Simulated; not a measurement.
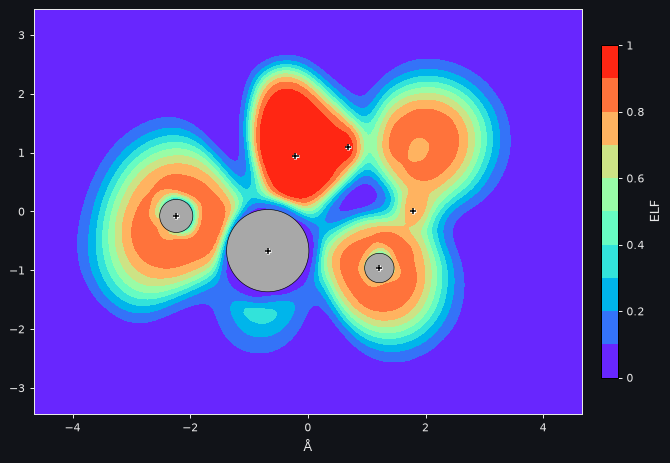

The electron localisation function on a plane through atoms (crosses mark nuclei in the plane; grey discs cover the cores).

Method: RKS PBE0-D4/def2-TZVPP.

Candidates:
A. H4OSi···F2H···H
B. C3H9B
C. Cl2H2Si···CH4

Question: Which system is this?

Answer: Candidate A: H4OSi···F2H···H on the plane of atoms H2, Si1 and O5, which holds Si, H, O and F. H2···H8 (0.92 Å): the ELF is about 1 at the midpoint. F7···H6 (1.16 Å): the ELF peaks at about 0.85 between the atoms.

Timing: 3 timed runs behind this (PBE0-D4/def2-TZVPP; inputs of 10 to 13 atoms) took 1.9 to 3 s of wall time each, on 4 threads of Arm Neoverse V1. The hosts were shared with other jobs. The program was a development build.
